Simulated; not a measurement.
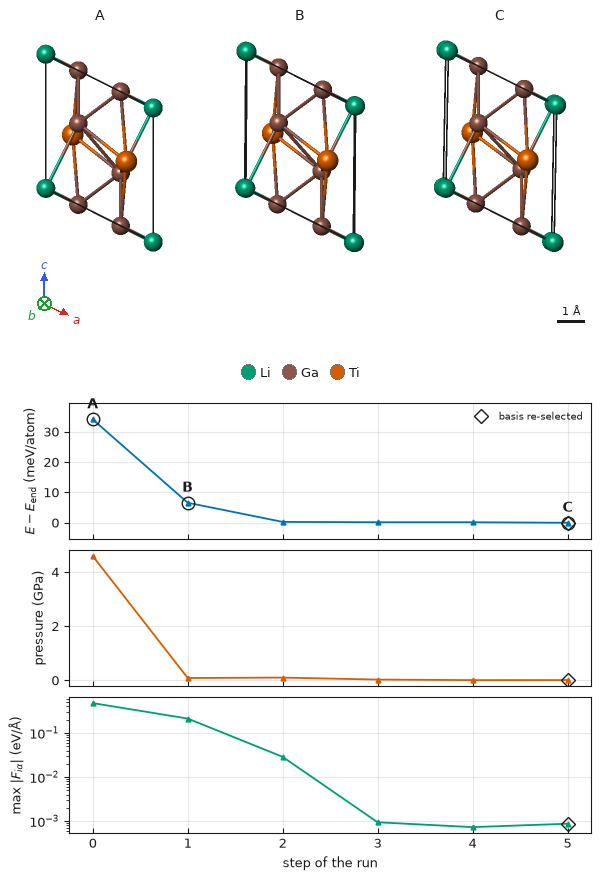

Frames of a relaxation of a crystal of LiTi$_{2}$Ga$_{4}$ (a generated structure, set up in I4/mmm), marked on the history of the run. A ball-and-stick model of the cell of the calculation, seen along the b axis.

Theory: DFT, PAW plane waves, PBE.

The input:
```yaml
crystal:
  lattice:
    - [-3.262985, 3.262985, 2.666002]
    - [3.262985, -3.262985, 2.666002]
    - [3.262985, 3.262985, -2.666002]
  atoms:
    - { symbol: Li, position: [0.0, 0.0, 0.0] }
    - { symbol: Ga, position: [0.303, 0.303, 0.606] }
    - { symbol: Ga, position: [0.303, 0.697, 0.0] }
    - { symbol: Ga, position: [0.697, 0.697, 0.394] }
    - { symbol: Ga, position: [0.697, 0.303, 0.0] }
    - { symbol: Ti, position: [0.75, 0.25, 0.5] }
    - { symbol: Ti, position: [0.25, 0.75, 0.5] }
  symmetry: { tolerance: 0.0003 }
kpoints:
  mp_grid: { grid: [4, 4, 4], shift: [0, 0, 0] }
magnetization:
  spin_polarized: false
scf:
  occupations: { method: cold, width: 0.01 }
hamiltonian:
  pseudopotentials: { kind: paw }
  xc: pbe
basis:
  ecutwfc: 420
output:
  forces: true
  stress: true
  eigenvalues: true
  write_density: true
  write_potential: true
  elf: true
  volumetric_format: npy
relax:
  max_steps: 40
  cell: {}
```

Run as
```bash
dft run input.yaml --threads 1 --pin off --max-ram 2560MiB --backend cpu --events-out ev --progress --plain --runs-dir out
```

What happens along the run?

The energy falls by 34.1 meV per atom in 4 accepted moves (5 points after the start). Largest force component: 0.48 eV/Å at the start, 0.00087 eV/Å at the end. The pressure goes from 4.59 to 0.01 GPa. At 1 point the geometry stayed and the basis and grid were re-selected for the new cell (energy shift of 0.2 meV per atom at most each time). The largest moves relative to the cell, 0.084 Å, are those of Ga2, Ga3, Ga4 and Ga5. Ga4 goes along [1 1 2]. Ti and Li stay in place. The volume changes by +5.0 %, with a = b = c 5.329 → 5.440 Å (+2.1 %), α 104.5° → 103.5°, β 104.5° → 103.5°, γ 120.0° → 122.3°. Near-neighbour distances that change, for instance: Ga2–Ga3 2.571 → 2.774 Å, Ga2–Ga4 2.840 → 2.757 Å, Ga2–Ti6 2.709 → 2.752 Å, Ti6–Ti7 2.666 → 2.625 Å. The space group stays I4/mmm (No. 139). Energy changes below include the shifts from bases selected anew. From step 0 to 1: Ga atoms move most (0.04 Å), volume +4.7 %, energy −27.5 meV per atom. From step 1 to 5: Ga atoms move most (0.04 Å), volume +0.3 %, energy −6.6 meV per atom.

The run behind this (7 atoms in its input) took 22 s (wall time) on one thread (processor not recorded). The program was a development build.
